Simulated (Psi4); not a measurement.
# UBHLYP/aug-cc-pVDZ run of C2H3O (vinyloxy radical)

Aim: the vertical electron affinity of C2H3O (vinyloxy radical) at UBHLYP/aug-cc-pVDZ, from 2 runs. 

The calculation is run with Psi4 1.11.

1 further run of the same task is left out (set aside as unsound or not needed).

## (1) The system as given

The species is C2H3O (6 atoms), meant as a doublet with charge 0. SMILES: `C=C[O]`. Geometry: relaxed at PBE0-D4/def2-TZVP.

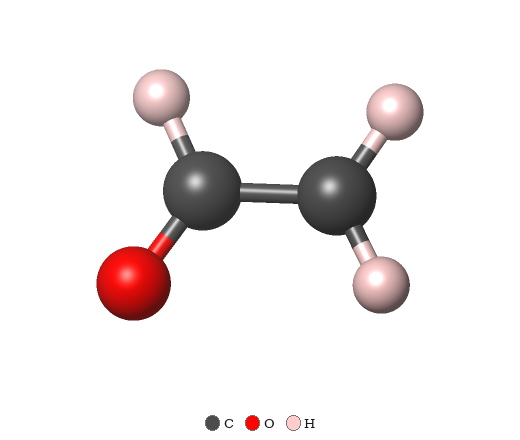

Viewed from a chosen angle; carbon dark grey, oxygen red, hydrogen pink.

## (2) Energy and forces at UBHLYP/aug-cc-pVDZ

File calc.inp:

```
memory 1600 mb

molecule mol {
  0 2
  C     -1.01213731     0.10544672    -0.90895827
  C      1.00382252    -0.10525775     0.85037676
  O      1.86119126    -2.14068175     1.55146515
  H     -1.84796318    -1.59644063    -1.68147831
  H     -1.72456406     1.93507955    -1.48834830
  H      1.79920824     1.68110036     1.58944864
  units bohr
  symmetry c1
}

set globals {
  basis                aug-cc-pVDZ
  reference            uks
  puream               true
  e_convergence        1e-09
  d_convergence        1e-08
  scf_type             pk
  dft_radial_points    99
  dft_spherical_points 590
  maxiter              200
}

e, wfn = gradient('bhhlyp', return_wfn=True)
oeprop(wfn, 'MULLIKEN_CHARGES', 'DIPOLE', 'WIBERG_LOWDIN_INDICES', title='BHHLYP')
```

The run is started by

```
$ psi4 -i calc.inp -o calc.out -n 1
```

calc.out, cut to the lines that bear on the results:

```text
[...]
  Running in c1 symmetry.
[...]
  Nuclear repulsion =   63.818565205601310
[...]
  Multiplicity = 2
[...]
  Nalpha       = 12
  Nbeta        = 11
[...]
    Number of basis functions: 96
[...]
   @UKS iter   1:  -152.97890674337603   -6.35936e-01   5.21049e-03 ADIIS/DIIS
[...]
   @UKS iter  14:  -153.10792822695538   -4.57590e-12   8.31785e-09 DIIS
[...]
   @S^2 Observed:                7.926035830E-01
[...]
    Orbital Energies [Eh]
    ---------------------
    Alpha Occupied:
       1A    -19.715193     2A    -10.686026     3A    -10.645174
       4A     -1.205648     5A     -0.883094     6A     -0.678732
       7A     -0.585382     8A     -0.541678     9A     -0.500485
      10A     -0.493188    11A     -0.352892    12A     -0.335120
    Alpha Virtual:
      13A      0.007566    14A      0.023995    15A      0.036715
      16A      0.036761    17A      0.068762    18A      0.078581
      19A      0.088930    20A      0.114700    21A      0.117764
      22A      0.121546    23A      0.138100    24A      0.155559
      25A      0.180810    26A      0.203174    27A      0.204538
[...]
  @UKS Final Energy:  -153.10792822695538
   => Energetics <=
    Nuclear Repulsion Energy =             63.8185652056013097
    One-Electron Energy =                -333.5064654064008209
    Two-Electron Energy =                 127.1885568976740046
    DFT Exchange-Correlation Energy =     -10.6085849238298877
    Empirical Dispersion Energy =           0.0000000000000000
    VV10 Nonlocal Energy =                  0.0000000000000000
    Total Energy =                       -153.1079282269553801
[...]
  -Total Gradient:
     Atom            X                  Y                   Z
    ------   -----------------  -----------------  -----------------
       1        0.000049952363     0.001420559596     0.000069915977
       2        0.000012939490    -0.004840475117    -0.000084681492
       3        0.000154005484     0.000005821695     0.000127667383
       4       -0.000246425330    -0.000728328213    -0.000231998510
       5       -0.000604824506     0.000722964025    -0.000511541506
       6        0.000634535568     0.003423134041     0.000630890391
[...]
 Multipole Moments:
 ------------------------------------------------------------------------------------
     Multipole            Electronic (a.u.)      Nuclear  (a.u.)        Total (a.u.)
 ------------------------------------------------------------------------------------
 L = 1.  Multiply by 2.5417464519 to convert [e a0] to [Debye]
 Dipole X            :          1.2161852           -1.8412631           -0.6250779
 Dipole Y            :         -1.2205518            2.1124940            0.8919422
 Dipole Z            :          1.0349862           -1.5604870           -0.5255008
 Magnitude           :                                                    1.2093115
[...]
  Mulliken Charges: (a.u.)
   Center  Symbol    Alpha    Beta     Spin     Total
       1     C     3.18031  2.23229  0.94802  0.58739
       2     C     2.43257  2.68331 -0.25074  0.88412
       3     O     4.46511  4.05504  0.41008 -0.52015
       4     H     0.64850  0.70240 -0.05390 -0.35090
       5     H     0.65181  0.71521 -0.06340 -0.36701
       6     H     0.62169  0.61175  0.00994 -0.23344
   Total alpha = 12.00000, Total beta = 11.00000, Total charge = -0.00000
  Wiberg Bond Indices using Orthogonal Lowdin Orbitals:
[...]
```

Run time: 24 s. Hardware: 1 thread of Intel Xeon 6975P-C (Granite Rapids), shared host; peak memory 0.88 GiB.

## (3) The singlet anion, same level

File input.dat:

```
memory 1.6 GB

molecule {
  -1 1
  C     -1.01213731     0.10544672    -0.90895827
  C      1.00382252    -0.10525775     0.85037676
  O      1.86119126    -2.14068175     1.55146515
  H     -1.84796318    -1.59644063    -1.68147831
  H     -1.72456406     1.93507955    -1.48834830
  H      1.79920824     1.68110036     1.58944864
  units bohr
  symmetry c1
  no_reorient
  no_com
}

set basis aug-cc-pVDZ
set puream true
set e_convergence 1e-09
set d_convergence 1e-08
set scf_type pk
set dft_radial_points 99
set dft_spherical_points 590

result, w = gradient("bhhlyp", return_wfn=True)
oeprop(w, "LOWDIN_CHARGES", "DIPOLE", "QUADRUPOLE")
```

The run is started by

```
$ psi4 input.dat output.dat -n 1
```

output.dat, cut to the lines that bear on the results:

```text
[...]
  Running in c1 symmetry.
[...]
  Nuclear repulsion =   63.818565205601310
[...]
  Multiplicity = 1
[...]
  Nalpha       = 12
  Nbeta        = 12
[...]
    Number of basis functions: 96
[...]
   @RKS iter   1:  -152.83288200532922   -4.89911e-01   8.04928e-03 ADIIS/DIIS
[...]
   @RKS iter  13:  -153.15728382812313   -1.33582e-12   1.90804e-09 DIIS
[...]
  @RKS Final Energy:  -153.15728382812313
   => Energetics <=
    Nuclear Repulsion Energy =             63.8185652056013097
    One-Electron Energy =                -339.6835340498767550
    Two-Electron Energy =                 133.4550008758976958
    DFT Exchange-Correlation Energy =     -10.7473158597453988
    Empirical Dispersion Energy =           0.0000000000000000
    VV10 Nonlocal Energy =                  0.0000000000000000
    Total Energy =                       -153.1572838281231270
[...]
  -Total Gradient:
     Atom            X                  Y                   Z
    ------   -----------------  -----------------  -----------------
       1       -0.021865735236    -0.012496184962    -0.019445760892
       2        0.050419969142    -0.009784029906     0.043913217321
       3       -0.027999672908     0.029578080880    -0.023798776729
       4        0.000375013287     0.000372879767     0.000338108541
       5        0.000622159173    -0.001968759850     0.000495200829
       6       -0.001551576801    -0.005698290410    -0.001501759493
[...]
 Multipole Moments:
 ------------------------------------------------------------------------------------
     Multipole            Electronic (a.u.)      Nuclear  (a.u.)        Total (a.u.)
 ------------------------------------------------------------------------------------
 L = 1.  Multiply by 2.5417464519 to convert [e a0] to [Debye]
 Dipole X            :        -13.6242061           13.0663223           -0.5578837
 Dipole Y            :         16.2654886          -15.1045809            1.1609077
 Dipole Z            :        -10.9143935           10.4798542           -0.4345393
 Magnitude           :                                                    1.3593253
 L = 2.  Multiply by 1.3450342976 to convert [e a0^2] to [Debye ang]
 Quadrupole XX       :        -70.0955468           49.5309922          -20.5645546
 Quadrupole XY       :         33.6196580          -30.5104208            3.1092372
[...]
```

It took 16 s on 1 thread of Intel Xeon 6975P-C (Granite Rapids), shared host; peak memory 0.88 GiB.

## (4) Summary of results

At UBHLYP/aug-cc-pVDZ:

| quantity | value |
| --- | --- |
| doublet C2H3O: total energy | -153.10793 Eh |
| doublet C2H3O: dipole moment | 3.07 D |
| doublet C2H3O: HOMO energy (highest over α and β) | -9.12 eV |
| doublet C2H3O: LUMO energy (lowest over α and β) | -2.38 eV |
| doublet C2H3O: ⟨S²⟩ | 0.793 |
| doublet C2H3O: largest force on an atom | 0.249 eV/Å |
| singlet anion: total energy | -153.15728 Eh |
| singlet anion: HOMO energy | -0.44 eV |
| singlet anion: LUMO energy | 3.71 eV |
| singlet anion: HOMO–LUMO gap (to an unbound level, set by the basis) | 4.15 eV |
| singlet anion: largest force on an atom | 3.475 eV/Å |
| vertical electron affinity (to the singlet anion) | 1.343 eV |

What this shows: At fixed nuclei the extra electron is bound by 1.34 eV (31 kcal/mol).
